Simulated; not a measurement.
TaN$_{2}$H$_{7}$O$_{2}$F: nudged elastic band (part 1 of 2)

System: TaN$_{2}$H$_{7}$O$_{2}$F, multiplicity 2.
Method: UKS PBE/def2-SVP.

One setting was made poor on purpose. It belongs to a series of runs on one base structure; here: band between the two ends.

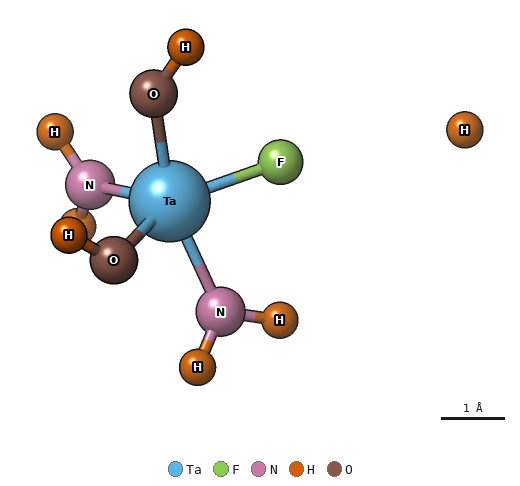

**Figure 1.** The input geometry (ball-and-stick view, seen at a tilt). Sticks mark near contacts. Bond lengths as drawn: F–Ta 1.93 Å, H–N 1.02 to 1.03 Å, H–O 0.97 Å, N–Ta 1.98 to 2.01 Å and O–Ta 1.94 to 1.95 Å.

## The input
```yaml
crystal:
  periodic: [false, false, false]
  atoms:
    - { symbol: Ta, position_ang: [-0.298405, -0.123259, 0.151219] }
    - { symbol: F, position_ang: [1.602507, -0.419801, -0.055689] }
    - { symbol: "N", position_ang: [0.233741, 0.063153, 2.084191] }
    - { symbol: H, position_ang: [1.177261, -0.082568, 2.459246] }
    - { symbol: H, position_ang: [-0.329928, 0.592652, 2.761167] }
    - { symbol: O, position_ang: [-0.330233, 0.136104, -1.776235] }
    - { symbol: H, position_ang: [0.272764, 0.325376, -2.512076] }
    - { symbol: O, position_ang: [-1.504975, 1.368671, 0.458137] }
    - { symbol: H, position_ang: [-2.193495, 1.619895, -0.182572] }
    - { symbol: "N", position_ang: [-1.329825, -1.810305, 0.198082] }
    - { symbol: H, position_ang: [-1.564366, -2.350747, 1.034633] }
    - { symbol: H, position_ang: [-1.712323, -2.248324, -0.645964] }
    - { symbol: H, position_ang: [4.657078, -0.697447, 0.072158] }
magnetization:
  spin_polarized: true
  initial_magnetization: 1
basis:
  gaussian: { orbitals: def2-SVP }
hamiltonian:
  xc: pbe
neb:
  order_check: false
  images: 7
  f_tol: 0.5
  max_iterations: 60
  final_atoms:
    - { symbol: Ta, position_ang: [0.03593308, -0.04449566, 0.63275498] }
    - { symbol: F, position_ang: [1.96798338, -0.21045333, 0.32770794] }
    - { symbol: "N", position_ang: [0.00939156, 0.04088133, 2.61569048] }
    - { symbol: H, position_ang: [-0.06752434, -0.7276075, 3.29271724] }
    - { symbol: H, position_ang: [0.16754617, 0.91507858, 3.14123004] }
    - { symbol: O, position_ang: [0.4904321, 0.06301427, -1.77004508] }
    - { symbol: H, position_ang: [0.27732068, -0.73123449, -2.30415458] }
    - { symbol: O, position_ang: [-1.19836413, 1.43360892, 0.33174868] }
    - { symbol: H, position_ang: [-1.29766857, 1.86695911, -0.53444479] }
    - { symbol: "N", position_ang: [-0.82468473, -1.75648306, 0.08456343] }
    - { symbol: H, position_ang: [-1.41328314, -2.34541482, 0.68626417] }
    - { symbol: H, position_ang: [-0.92060402, -2.10752638, -0.88252445] }
    - { symbol: H, position_ang: [1.45332297, -0.02292696, -1.57521106] }
  initial_path:
    images:
      - { positions_ang: [[-0.298405, -0.123259, 0.151219], [1.602507, -0.419801, -0.055689], [0.233741, 0.063153, 2.084191], [1.177261, -0.082568, 2.459246], [-0.329928, 0.592652, 2.761167], [-0.330233, 0.136104, -1.776235], [0.272764, 0.325376, -2.512076], [-1.504975, 1.368671, 0.458137], [-2.193495, 1.619895, -0.182572], [-1.329825, -1.810305, 0.198082], [-1.564366, -2.350747, 1.034633], [-1.712323, -2.248324, -0.645964], [4.657078, -0.697447, 0.072158]] }
      - { positions_ang: [[-0.22379621, -0.09309741, 0.11283612], [1.74675299, -0.32460144, -0.05035422], [0.18327564, 0.04823392, 2.10250427], [0.82780295, -0.28075168, 2.51786058], [-0.17245598, 0.66580008, 2.74114135], [-0.25511348, 0.10000118, -1.83769747], [0.03440058, 0.06689008, -2.47096934], [-1.37388006, 1.46732732, 0.34539516], [-2.00548259, 1.68697484, 0.08734926], [-1.27508052, -1.82145787, 0.15338445], [-1.63038666, -2.27147708, 0.97064035], [-1.51884147, -2.33251474, -0.66684223], [4.3426058, -0.53792721, 0.04104874]] }
      - { positions_ang: [[-0.14918742, -0.06293583, 0.07445324], [1.89099898, -0.22940187, -0.04501944], [0.13281028, 0.03331484, 2.12081754], [0.47834491, -0.47893535, 2.57647515], [-0.01498395, 0.73894816, 2.7211157], [-0.17999396, 0.06389835, -1.89915994], [-0.20396284, -0.19159585, -2.42986268], [-1.24278512, 1.56598365, 0.23265332], [-1.81747018, 1.75405468, 0.35727052], [-1.22033603, -1.83261073, 0.1086869], [-1.69640732, -2.19220715, 0.90664769], [-1.32535993, -2.41670547, -0.68772047], [4.0281336, -0.37840742, 0.00993947]] }
      - { positions_ang: [[-0.07457863, -0.03277424, 0.03607036], [2.03524497, -0.13420231, -0.03968466], [0.08234492, 0.01839575, 2.13913081], [0.12888686, -0.67711903, 2.63508973], [0.14248807, 0.81209624, 2.70109004], [-0.10487444, 0.02779553, -1.96062241], [-0.44232625, -0.45008177, -2.38875602], [-1.11169019, 1.66463997, 0.11991148], [-1.62945778, 1.82113452, 0.62719178], [-1.16559155, -1.8437636, 0.06398934], [-1.76242799, -2.11293723, 0.84265504], [-1.1318784, -2.50089621, -0.7085987], [3.7136614, -0.21888763, -0.02116979]] }
      - { positions_ang: [[3.016e-05, -0.00261265, -0.00231252], [2.17949096, -0.03900274, -0.03434988], [0.03187956, 0.00347667, 2.15744408], [-0.22057119, -0.87530271, 2.69370431], [0.29996009, 0.88524433, 2.68106439], [-0.02975492, -0.00830729, -2.02208488], [-0.68068967, -0.70856769, -2.34764935], [-0.98059525, 1.76329629, 0.00716964], [-1.44144537, 1.88821436, 0.89711304], [-1.11084706, -1.85491646, 0.01929179], [-1.82844865, -2.03366731, 0.77866238], [-0.93839686, -2.58508695, -0.72947694], [3.3991892, -0.05936784, -0.05227905]] }
      - { positions_ang: [[0.00900589, -0.0130834, 0.15645436], [2.12661406, -0.08186539, 0.05616457], [0.02625756, 0.01282784, 2.27200568], [-0.18230947, -0.83837891, 2.84345754], [0.26685661, 0.89270289, 2.7961058], [0.10029183, 0.0095231, -1.95907493], [-0.44118708, -0.71423439, -2.33677566], [-1.03503747, 1.68087445, 0.0883144], [-1.40550117, 1.88290054, 0.53922358], [-1.03930648, -1.83030811, 0.0356097], [-1.72465727, -2.11160419, 0.75556283], [-0.93394865, -2.4656968, -0.76773881], [2.91272264, -0.05025762, -0.43301206]] }
      - { positions_ang: [[0.01798162, -0.02355416, 0.31522123], [2.07373717, -0.12472803, 0.14667903], [0.02063556, 0.022179, 2.38656728], [-0.14404776, -0.8014551, 2.99321078], [0.23375313, 0.90016145, 2.91114722], [0.23033859, 0.02735349, -1.89606498], [-0.20168449, -0.71990109, -2.32590197], [-1.08947969, 1.5984526, 0.16945916], [-1.36955697, 1.87758673, 0.18133412], [-0.9677659, -1.80569976, 0.05192761], [-1.62086589, -2.18954106, 0.73246328], [-0.92950044, -2.34630666, -0.80600069], [2.42625609, -0.0411474, -0.81374506]] }
      - { positions_ang: [[0.02695735, -0.03402491, 0.47398811], [2.02086028, -0.16759068, 0.23719348], [0.01501356, 0.03153017, 2.50112888], [-0.10578605, -0.7645313, 3.14296401], [0.20064965, 0.90762002, 3.02618863], [0.36038534, 0.04518388, -1.83305503], [0.0378181, -0.72556779, -2.31502827], [-1.14392191, 1.51603076, 0.25060392], [-1.33361277, 1.87227292, -0.17655533], [-0.89622532, -1.78109141, 0.06824552], [-1.51707451, -2.26747794, 0.70936372], [-0.92505223, -2.22691652, -0.84426257], [1.93978953, -0.03203718, -1.19447806]] }
      - { positions_ang: [[0.03593308, -0.04449566, 0.63275498], [1.96798338, -0.21045333, 0.32770794], [0.00939156, 0.04088133, 2.61569048], [-0.06752434, -0.7276075, 3.29271724], [0.16754617, 0.91507858, 3.14123004], [0.4904321, 0.06301427, -1.77004508], [0.27732068, -0.73123449, -2.30415458], [-1.19836413, 1.43360892, 0.33174868], [-1.29766857, 1.86695911, -0.53444479], [-0.82468473, -1.75648306, 0.08456343], [-1.41328314, -2.34541482, 0.68626417], [-0.92060402, -2.10752638, -0.88252445], [1.45332297, -0.02292696, -1.57521106]] }
```

Hardware: 4 threads of Arm Neoverse V1, 24 GiB of memory available, shared host.

Launch command:
```bash
dft run input.yaml --threads 4 --pin off --max-ram 5120MiB --backend cpu --events-out ev --progress --plain --runs-dir out
```

## Log
```
Engine: dft, aarch64-unknown-linux-gnu
Functional definition: PBE
  parameter kappa = 0.804
  parameter beta = 0.06672455060314922
  exchange = pbe_x(kappa = kappa, mu = beta*pi^2/3)
  correlation = pbe_c(beta = beta)
1488 factors; their error is unknown
mean field evaluation 1: about -11415.8899 eV, gradient 8.6e1 eV
mean field evaluation 2: about -11195.1026 eV, gradient 2.2e2 eV
mean field evaluation 4: about -11442.4548 eV, gradient 1.8e1 eV
mean field evaluation 8: about -11443.6151 eV, gradient 5.0e-1 eV
mean field evaluation 16: about -11443.5504 eV, gradient 1.2e-3 eV
mean field -11443.55039317 eV, -420.5427202318 hartree, gradient 2.6e-5 eV, S^2 0.750002; 0 other end points of the search recorded, 0 dependent functions left out
the calculation of the forces begins
reference -11443.55046781 eV, -420.5427229748 hartree; 30, 29 occupied and 107, 108 virtual orbitals, 1488 factors
1488 factors; their error is unknown
mean field evaluation 32: about -11444.3734 eV, gradient 1.8e-1 eV
mean field -11444.37349279 eV, -420.5729685851 hartree, gradient 4.0e-5 eV, S^2 0.752919; 1 other end points of the search recorded, 0 dependent functions left out
[... from here on the field's lines of each further geometry are left out, up to the last ...]
NEB iter   1: max|band force component| = 2.676e2 eV/Å  barrier→ = 51.1200 eV  barrier← = 51.9431 eV  Δτ_max = 0.2000 Å  (617 SCF iters)
NEB iter   2: max|band force component| = 3.394e1 eV/Å  barrier→ = 6.3147 eV  barrier← = 7.1378 eV  Δτ_max = 0.2000 Å  (305 SCF iters)
NEB iter   3: max|band force component| = 2.600e1 eV/Å  barrier→ = 4.1634 eV  barrier← = 4.9865 eV  Δτ_max = 0.2000 Å  (278 SCF iters)
NEB iter   4: max|band force component| = 1.351e1 eV/Å  barrier→ = 2.1720 eV  barrier← = 2.9951 eV  Δτ_max = 0.2000 Å  (283 SCF iters)
NEB iter   5: max|band force component| = 6.013e0 eV/Å  barrier→ = 1.0792 eV  barrier← = 1.9023 eV  Δτ_max = 0.2000 Å  (269 SCF iters)
NEB iter   6: max|band force component| = 1.731e0 eV/Å  barrier→ = 0.7845 eV  barrier← = 1.6076 eV  Δτ_max = 0.2000 Å  (264 SCF iters)
NEB iter   7: max|band force component| = 1.536e0 eV/Å  barrier→ = 0.6084 eV  barrier← = 1.4315 eV  Δτ_max = 0.2000 Å  (262 SCF iters)
NEB iter   8: max|band force component| = 2.937e0 eV/Å  barrier→ = 0.4913 eV  barrier← = 1.3144 eV  Δτ_max = 0.1003 Å  (275 SCF iters)
NEB iter   9: max|band force component| = 7.111e-1 eV/Å  barrier→ = 0.4221 eV  barrier← = 1.2452 eV  Δτ_max = 0.2000 Å  (256 SCF iters)
NEB iter  10: max|band force component| = 1.575e0 eV/Å  barrier→ = 0.3537 eV  barrier← = 1.1768 eV  Δτ_max = 0.1002 Å  (264 SCF iters)
NEB iter  11: max|band force component| = 6.774e-1 eV/Å  barrier→ = 0.3209 eV  barrier← = 1.1440 eV  Δτ_max = 0.2000 Å  (252 SCF iters)
NEB iter  12: max|band force component| = 1.072e0 eV/Å  barrier→ = 0.2955 eV  barrier← = 1.1186 eV  Δτ_max = 0.1002 Å  (258 SCF iters)
NEB iter  13: max|band force component| = 7.983e-1 eV/Å  barrier→ = 0.2743 eV  barrier← = 1.0974 eV  Δτ_max = 0.1000 Å  (255 SCF iters)
NEB iter  14: max|band force component| = 8.138e-1 eV/Å  barrier→ = 0.2533 eV  barrier← = 1.0764 eV  Δτ_max = 0.0501 Å  (253 SCF iters)
the calculation of the forces begins
reference -11444.32667070 eV, -420.5712479050 hartree; 30, 29 occupied and 107, 108 virtual orbitals, 1488 factors
1488 factors; their error is unknown
mean field evaluation 1216: about -11443.3636 eV, gradient 2.0e0 eV
mean field -11443.31407772 eV, -420.5340357993 hartree, gradient 1.2e-5 eV, S^2 0.750059; 1 other end points of the search recorded, 0 dependent functions left out
the calculation of the forces begins
reference -11443.31414757 eV, -420.5340383664 hartree; 30, 29 occupied and 107, 108 virtual orbitals, 1488 factors
NEB iter  15: max|band force component| = 4.338e-1 eV/Å  barrier→ = 0.2363 eV  barrier← = 1.0594 eV  CI = image 4  Δτ_max = 0.0000 Å  (519 SCF iters)
```

The PBE/def2-SVP path search behind this (13 atoms in its input) took 7.2 min of wall time on 4 threads of Arm Neoverse V1. The machine was shared with other jobs. The program was a development build.
